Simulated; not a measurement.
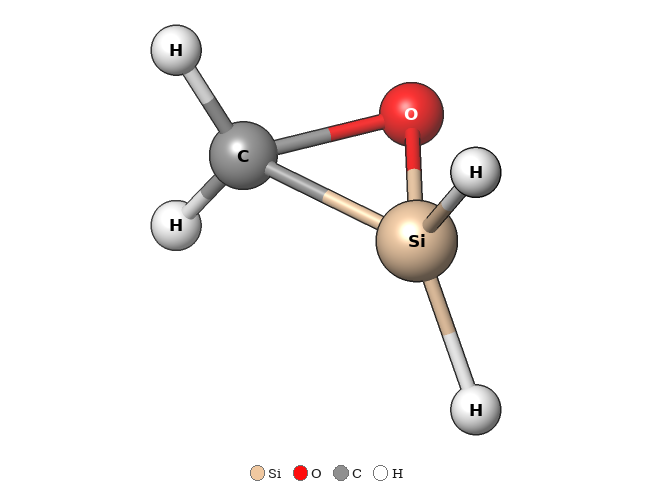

The computed structure is the end point of a PBE0-D4/def2-TZVP optimisation.

Give the formula.

CH4OSi, 7 atoms: 1 carbon, 4 hydrogen, 1 oxygen and 1 silicon.

Give the symmetry (Schoenflies symbol).

Cs.

How many atoms are distinct by symmetry?

5: 1 Si, 1 O, 1 C, 2 H, 2 H.

Count the bonded pairs by element.

2 Si–H, 2 C–H, 1 O–Si, 1 C–O, 1 C–Si. Sticks follow a distance rule.

The PBE0-D4/def2-TZVP relaxation behind this (7 atoms in its input) took 6 s (wall time) on 4 threads of Arm Neoverse V1. The host was shared, and the program was a development build.
